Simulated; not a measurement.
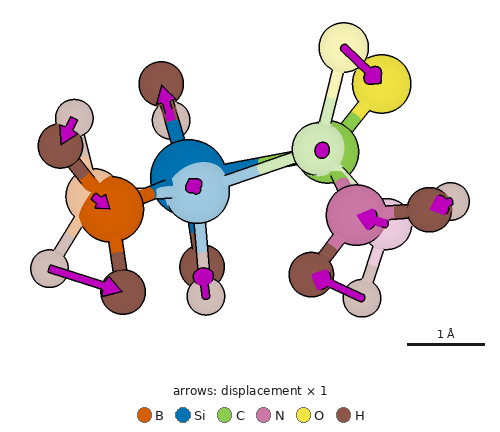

This is a relaxation of CH₆BNOSi. The starting structure is drawn faded, the final one solid; purple arrows show the displacements, at their true length. The two geometries are superimposed by the best rigid fit.

The picture is a ball-and-stick view, seen at a tilt.

The run was meant to prepare an end point of a later path (hydrogen shift) calculation, from a guessed geometry; whether the relaxed structure still is that end point isn't judged here.

All numbers below come from an electronic-structure code, RKS PBE-D4/def2-SVP. Settings: no spin polarisation; force threshold 0.02 eV/Å; at most 50 steps.

What did the optimiser do to the structure, and how much energy did it gain?

After 37 accepted moves (43 points after the start) the energy has fallen by 25.3 kcal/mol. Largest force component: 6.2 eV/Å at the start, 0.0055 eV/Å at the end. The line search rejected the trial steps at points 14, 15, 23, 30, 38, 41 of the run, counted from 0. An H atom moves most after the best rigid fit: 1.10 Å. Largest moves by element: H 1.10 Å, O 1.04 Å, N 0.52 Å, Si 0.31 Å, B 0.30 Å, C 0.27 Å. Some distances before and after: C–O 1.373 → 1.223 Å, C–Si 1.839 → 1.989 Å, B–Si 1.904 → 1.989 Å, B–H 1.150 → 1.221 Å. Among the angles between lasting bonds that change: H–N–H 128.3° → 119.1°, B–Si–C 110.0° → 101.3°, B–Si–H 106.1° → 114.8°. Among other motions, groups turn about C–Si by about 55°, B–Si by about 40°. The run took 97 s on 2 threads of Arm Neoverse V2, on a shared host, peak memory 0.17 GiB.
